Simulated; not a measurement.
# Cu/HfO₂/Cu, plane by plane

A film of HfO₂ between Cu on both sides, with empty space beyond the electrodes. The picture shows the structure after relaxing the atoms with PBE.

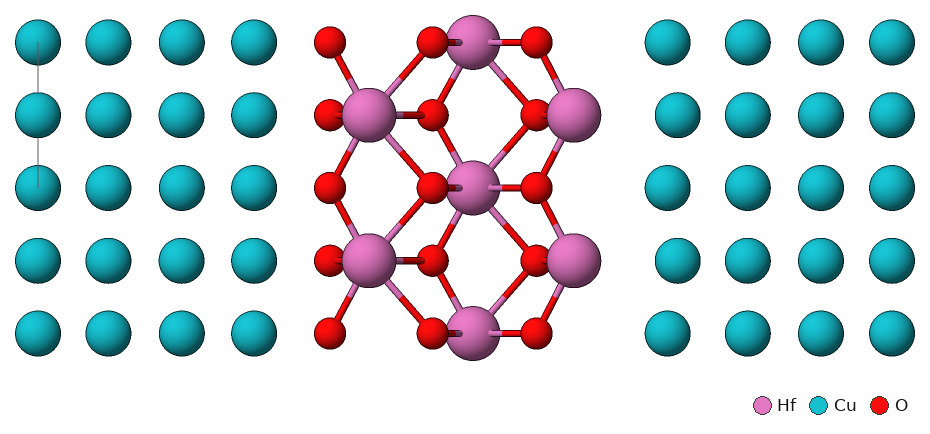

HfO₂ has the fluorite structure here. Left to right the picture shows four planes of Cu, six planes that each hold Hf or O, and four planes of Cu. From its first to its last plane the HfO₂ film measures 6.08 Å. Next to it the electrodes' nearest planes stand 1.89 Å away on the left and 2.47 Å on the right. To share one net in the plane, the materials are stretched (+) or compressed (−) along the interface: HfO₂ by +1.1 %.

```
plane  atoms  distance to the next (Å)
    1   2 Cu                      1.76
    2   2 Cu                      1.83
    3   2 Cu                      1.81
    4   2 Cu                      1.89
    5    2 O                      0.97
    6   1 Hf                      1.59
    7    2 O                      1.00
    8   1 Hf                      1.59
    9    2 O                      0.93
   10   1 Hf                      2.47
   11   2 Cu                      1.87
   12   2 Cu                      1.83
   13   2 Cu                      1.77
   14   2 Cu
```

The run (relaxation of atoms, PBE, Hf3Cu16O6, 25 atoms, k-mesh 6×6×1, cutoff 420 eV) took 2.9 min on 8 threads of Arm Neoverse V2, shared host.
